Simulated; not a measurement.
# NiI2 monolayer: parallel and opposed starts, part 2 of 2

Wanted: the moments of NiI2 monolayer and the energy of each order that was tried.

Plane-wave spin-polarised DFT; first run at LDA with U = 6 eV on Ni d; each input names its own settings.

So far: Set-up; A first, coarse relaxation; Relaxing the structure; Order 1, typed as ferro +.

## Step 4: Order 1, typed as ferro + (continued)

Level of this step: LDA with U = 6 eV on Ni d; plane-wave spin-polarised DFT, collinear, PAW, self-consistent single point; PAW set soft_1.

Site moment by atom:

```csv
atom,site moment (μB)
Ni1,1.36
I2,0.19
I3,0.19
```

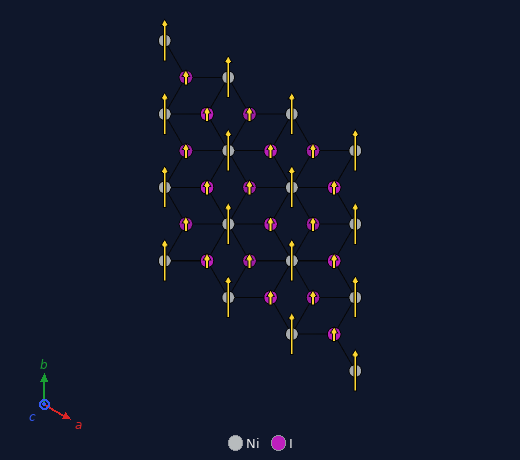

Site moment as arrows, the longest 1.36 μB. Up and down stand for the sign. Arrows give size and sign along the axis of quantisation, drawn up and down the page. Each arrow also spans its atom, so small moments look longer than they are. 3×3×1 cells are drawn. Some periodic images of atoms are drawn too.

The run ends ferromagnetic, with moments up to 1.36 μB.

## Step 5: Run 2 (antiferro q=(0,1/2,0) +−)

Wavevectors q are in fractions of the reciprocal vectors of the first cell as typed.

Now an order with opposed moments, at the same cutoff and smearing.

The shells start from the occupation matrices of the lowest run so far, in the hope that the orders share one orbital state.

This order needs a doubled cell of 6 atoms.

input.yaml reads:

```yaml
crystal:
  lattice:
    - [3.89200007, 0.0, 0.0]
    - [-3.89200008, 6.74114186, 0.0]
    - [0.0, 0.0, 18.272333]
  atoms:
    - { symbol: Ni, position: [0.0, 0.0, 0.5], spin: 2.0 }
    - { symbol: Ni, position: [0.0, 0.5, 0.5], spin: -2.0 }
    - { symbol: I, position: [0.66666667, 0.166666665, 0.58172156] }
    - { symbol: I, position: [0.66666667, 0.666666665, 0.58172156] }
    - { symbol: I, position: [0.33333333, 0.333333335, 0.41827844] }
    - { symbol: I, position: [0.33333333, 0.833333335, 0.41827844] }
magnetization:
  spin_polarized: true
kpoints:
  mp_grid: { grid: [8, 4, 1] }
hamiltonian:
  xc: lda
  hubbard:
    occupation_matrices:
      a0_more:
        matrix:
          - [0.995, 0.0, 0.0, 0.0, 0.0]
          - [0.0, 0.996, 0.0, 0.0, -0.0007]
          - [0.0, 0.0, 0.996, -0.0007, 0.0]
          - [0.0, 0.0, -0.0007, 0.9945, 0.0]
          - [0.0, -0.0007, 0.0, 0.0, 0.9945]
      a0_less:
        matrix:
          - [0.9902, 0.0, 0.0, 0.0, 0.0]
          - [0.0, 0.5663, 0.0, 0.0, 0.2941]
          - [0.0, 0.0, 0.5663, 0.2941, 0.0]
          - [0.0, 0.0, 0.2941, 0.7851, 0.0]
          - [0.0, 0.2941, 0.0, 0.0, 0.7851]
    sites:
      - { site: 0, l: d, u_eff: 6.0, starting_ns: [{ spin: up, occupation_matrix: a0_more }, { spin: down, occupation_matrix: a0_less }] }
      - { site: 1, l: d, u_eff: 6.0, starting_ns: [{ spin: up, occupation_matrix: a0_less }, { spin: down, occupation_matrix: a0_more }] }
    projectors: ortho-atomic
  pseudopotentials: { kind: paw, paw: { folder: soft_1 }, xc_functional: pbe }
scf:
  occupations: { method: fermi_dirac, width: 0.02 }
  lower_state_search: "off"
checkpoint:
  write: ground.run
  compress: false
  write_wavefunctions: false
  write_every: 100000
```

The run is started by

```
> dft run input.yaml --threads 4 --pin off --max-ram 8192MiB --backend cpu --events-out ev --progress --plain --runs-dir out
```

Numbers of over 12 decimals in the logs are rounded to 6 here.

The program printed:

```text
[...]
Crystal: 6 atoms, lattice volume = 479.403 Å³
Basis set: ecut = 420 eV, 9367 PW (Γ)
Bands: 65, of which v1, the nominal top of the filled ones, is band 52 counted from 1 (51 counted from 0)
Symmetry: 4 space group operations
[...]
k-points: 13 of 32
[...]
Starting moments: Σ|m| = 4 μB on 2 of 6 sites
Starting magnetic order: antiferromagnet; a translation exchanges its spin sublattices: spin-degenerate at every k-point
[...]
SCF iter   1: F=—  HF=-40968.533539 eV  |F-HF|=—  |Δ(HF+E_count)|=         —  Δρ=4.56e-2 (↑4.56e-2 ↓4.56e-2)  dr2=1.93e1  dr2_m=4.91e0  M=0.000 μB ∫|m|=2.557 μB  β_m=0.30  ethr=3.10e-3  ⟨swp⟩=11.6  Hψ=4378  notcnv=0  defer=24
[...]
SCF iter  20: F=-40967.072877 eV  HF=-40967.072877 eV  |F-HF|=2.04e-10  |Δ(HF+E_count)|=  1.02e-10  Δρ=9.46e-8 (↑9.46e-8 ↓9.46e-8)  dr2=1.07e-10  dr2_m=1.31e-11  M=0.000 μB ∫|m|=3.570 μB  ethr=1.00e-12  ⟨swp⟩=1.0  Hψ=1827  notcnv=0
SCF 1 converged in 20 iterations: F = -40967.072877 eV  dr2 = 1.07e-10
[...]
SCF converged after 20 iterations
[...]
Magnetization: 0.0000 μB (52.0000 up, 52.0000 down)
Absolute magnetization: 3.5378 μB (∫|ρ↑−ρ↓|, with the PAW one-centre terms)
[...]
Per-site moments (μB) at R_I (Å): [(1.364904, 1.112909), (-1.364904, 1.112909), (0.063399, 1.112909), (-0.063399, 1.112909), (-0.063399, 1.112909), (0.063399, 1.112909)]
Free energy (F): -40967.072877 eV
[...]
Internal energy: -40967.072877 eV  (E = F + TS)
E sigma→0 (E₀):  -40967.072877 eV
Fermi energy:    -0.467741 eV
[...]
--- Specified on-site occupations, and those of the state reported ---
  electrons in the specified blocks: 17.3380 specified, 17.3222 found
  site 0 (l=d) ↓: largest change of an orbital's occupation 0.0061; electrons 3.6930 specified, 3.6862 found; spectral distance 0.0069
  site 1 (l=d) ↑: largest change of an orbital's occupation 0.0061; electrons 3.6930 specified, 3.6862 found; spectral distance 0.0069
[...]
Occupation matrices written to <dir>
```

It took 33 s on 4 threads of Arm Neoverse N1, shared host; peak memory 1.3 GiB.

Site moment by atom:

```csv
atom,site moment (μB)
Ni1,1.36
Ni2,-1.36
I3,0.06
I4,-0.06
I5,-0.06
I6,0.06
```

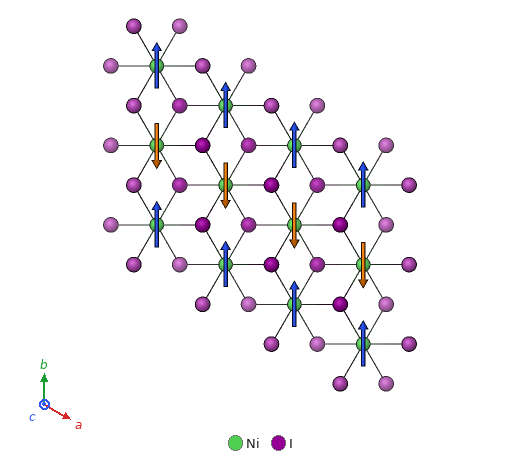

Site moment as arrows, the longest 1.36 μB. Up and down stand for the sign. Arrows give size and sign along the axis of quantisation, drawn up and down the page. The two directions have two colours. 3×1×1 cells are drawn. Some periodic images of atoms are drawn too.

The run ends antiferromagnetic, with moments up to 1.36 μB, 5.81 meV an atom above the first run in free energy.

## Step 6: The states side by side

Lowest of the starts tried; no proof of the ground state. Ranking, by row:

```csv
typed order,final state,order kept,energy over the lowest (meV an atom),energy (meV a magnetic atom),largest moment (μB),net moment (μB a cell),atoms
ferro +,ferromagnetic,yes,0,0,1.358,2,3
"antiferro q=(0,1/2,0) +-",antiferromagnetic,yes,5.813,17.44,1.365,0,6
```

## Step 7: Summary of results

| Item | Value |
| --- | --- |
| lowest state found | ferromagnetic (typed ferro +) |
| largest site moment in that state | 1.36 μB |
| net moment a cell in that state | 2 μB |
| next state | antiferromagnetic, 17.4 meV a magnetic atom higher |

Of the runs that finished, the ferromagnetic state from the start «ferro +» lies lowest, with moments up to 1.36 μB, 17 meV a magnetic atom below the next, an antiferromagnetic state. The moments on Ni change by no more than 1 % between the orders, so they keep their size. A coupling run on the lowest state with moments reads a negative rotation (-18 meV a cell at q = (0.00, 0.20, 0.00) of its cell, a point of a coarse mesh), so another order, collinear or not, may lie lower; for orders in the ranking the self-consistent energies outweigh this reading.

To bear in mind: Only 2 distinct end states were reached, which is no proof of the ground state: further patterns and wavevectors are not in the ranking.

[Logs and program files are shortened in this print: banners, set-up blocks, solver, clock and traceback lines can be left out without a mark of their own.]

[Logs are printed without paths, hosts, clocks, repeated set-up lines and the standing remarks that a program may print on its own settings, such as how far it seeks lower states.]

[Hosts, paths, dates, database ids (printed as entryN), source tags and the programs' standing remarks are cut or masked in the printed files.]

[Where a cell is said to come from a database of computed structures, the database is the Materials Project.]
